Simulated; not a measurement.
System: HfGeO₃, space group Pm-3m (No. 221) (cell built by us, not taken from a database).

Starting cell:
```xyz
5
Lattice="4.1091 0.0000 0.0000 0.0000 4.1091 0.0000 0.0000 0.0000 4.1091" Properties=species:S:1:pos:R:3 pbc="T T T"
Hf    2.0545    2.0545    2.0545
Ge    0.0000    0.0000    0.0000
O     2.0545    2.0545    0.0000
O     0.0000    2.0545    2.0545
O     2.0545    0.0000    2.0545
```

Method: elastic stress-strain coefficients at zero temperature from small strains of the given cell, Voigt order xx yy zz yz xz xy, Cartesian axes of the cell vectors; plane waves with PAW datasets, Γ-centred k mesh. Level: PBE, no spin polarisation.

- wave cutoff: 420 eV
- k mesh: 8×8×8
- occupations: fixed
- ions: clamped
- strain amplitude: 0.002

Describe the result: the Young's modulus as a surface whose radius and colour give its value in each direction.

Over all directions E runs from 136 to 300 GPa, a ratio of 2.2. E is 300 GPa along x, y and z alike, and 136 GPa along the body diagonal x + y + z. The Hill averages are K = 164 GPa and G = 73 GPa with the ions clamped, Poisson's ratio 0.31; K/G = 2.25.

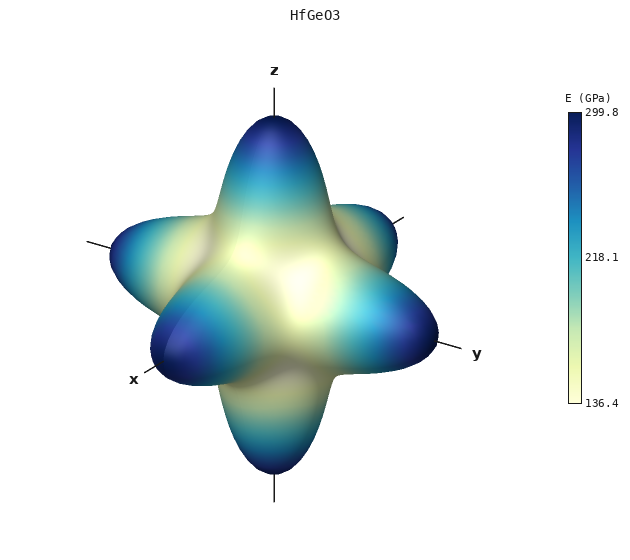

Time and hardware: the PBE elastic-constant run behind this (5 atoms in its input) took 86 s of wall time on one thread (processor not recorded). The program was a development build.
